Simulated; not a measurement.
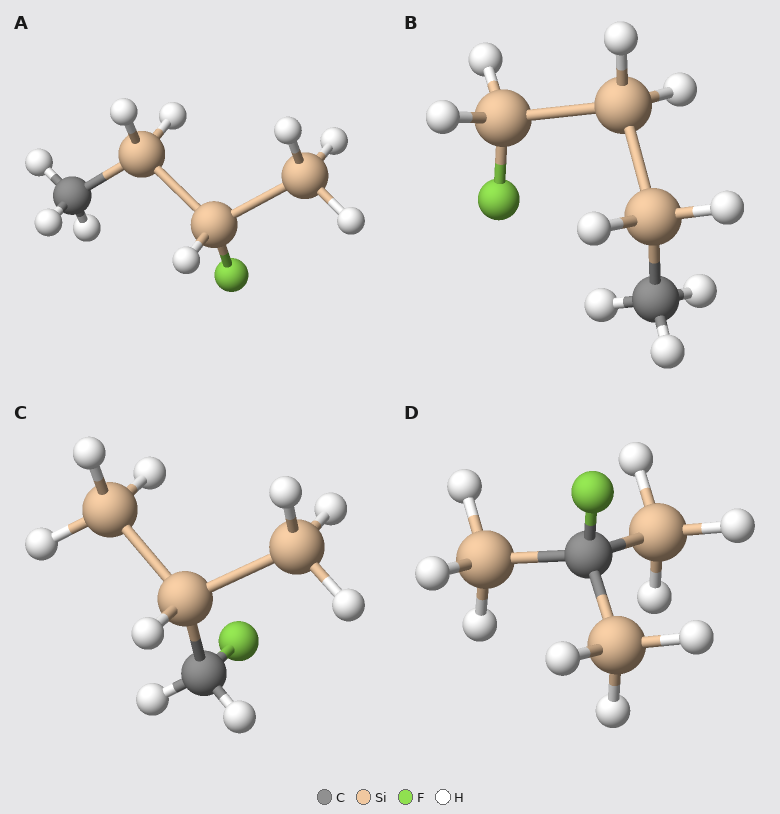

The picture comes from a calculation with the program.

Question: Which panel belongs to which SMILES?
(1) C[SiH2][Si@@H](F)[SiH3]
(2) FC([SiH3])([SiH3])[SiH3]
(3) FC[SiH]([SiH3])[SiH3]
(4) C[SiH2][SiH2][SiH2]F

Answer: A is (1), B is (4), C is (3), D is (2).

Cost: 4 timed runs behind this took 10 to 36 s of wall time each, on 2 threads of AMD EPYC 7R13, plus one NVIDIA H100 GPU for 2 of the runs. Shared hosts and GPUs; development build.
